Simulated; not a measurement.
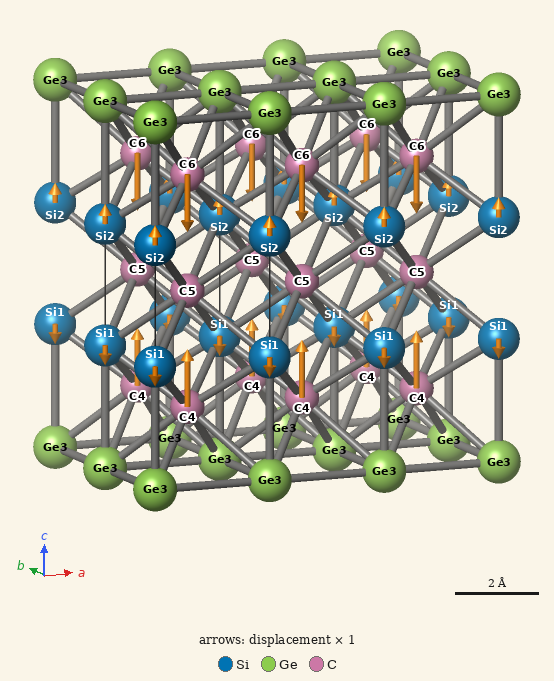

This is a relaxation of crystalline Si₂GeC₃ (a generated structure, set up in P4/mmm) (coarse preliminary run). The starting structure is drawn; orange arrows show the displacements (the part carried along by the change of the cell is left out), at their true length.

A ball-and-stick model of the cell of the calculation, repeated 3 × 2 × 1 with one cell outlined, seen slightly off an axis.

Computed with DFT PBE, scalar-relativistic, plane waves, PAW.

The input:
```yaml
crystal:
  lattice:
    - [3.02536727, 0.0, 0.0]
    - [0.0, 3.02536727, 0.0]
    - [0.0, 0.0, 9.04496543]
  atoms:
    - { symbol: Si, position: [0.0, 0.0, 0.33426499] }
    - { symbol: Si, position: [0.0, 0.0, 0.66573501] }
    - { symbol: Ge, position: [0.0, 0.0, 0.0] }
    - { symbol: C, position: [0.5, 0.5, 0.183745] }
    - { symbol: C, position: [0.5, 0.5, 0.5] }
    - { symbol: C, position: [0.5, 0.5, 0.816255] }
basis:
  ecutwfc: 420
kpoints:
  mp_grid: { grid: [6, 6, 2] }
hamiltonian:
  xc: pbe
scf:
  occupations: { method: gaussian, width: 0.1 }
  lower_state_search: "off"
output:
  forces: true
  stress: true
  eigenvalues: true
relax:
  adjacent_minimum: "off"
  f_tol: 0.04
  max_steps: 70
  cell: { stress_tol: 0.4 }
```

Command:
```bash
dft run input.yaml --threads 1 --pin off --max-ram 2560MiB --backend cpu --events-out ev --progress --plain --runs-dir out
```

**Atoms of which element are displaced furthest, and by how much?**

Carbon: up to 1.42 Å, against 0.49 Å for silicon.

**Describe the change and its energy.**

The largest moves relative to the cell, 1.42 Å, are those of C4 and C6. C6 goes along −c. Largest moves by element: C 1.42 Å, Si 0.49 Å. Ge stays in place. The drawn cell changes as follows: a = b 3.025 → 2.807 Å (−7.2 %), c 9.045 → 8.856 Å (−2.1 %); the volume changes by −15.7 %. Near-neighbour distances that change, for instance: C4–C5 2.861 → 1.378 Å, Ge3–C4 2.709 → 3.639 Å, Si1–Si2 2.998 → 3.922 Å, Si1–Ge3 3.023 → 2.467 Å. New near contacts form: C4–C5 (2.86 → 1.38 Å), C5–C6 (2.86 → 1.38 Å). The space group stays P4/mmm (No. 123). After 13 accepted moves (14 points after the start) the energy has fallen by 8.995 eV per cell of the calculation. Largest force component: 0.92 eV/Å at the start, 0.018 eV/Å at the end. The pressure goes from −21.37 to −0.23 GPa. The SCF was repeated once at an unchanged geometry on a basis and grid sized afresh for the cell, which shifted the energy by 8.1 meV per cell of the calculation at most.

Cost: the PBE cell relaxation behind this (6 atoms in its input) took 43 s on one thread of Arm Neoverse V1, with a peak memory of 0.36 GiB. The host was shared, so the time is rough. The program was a development build.
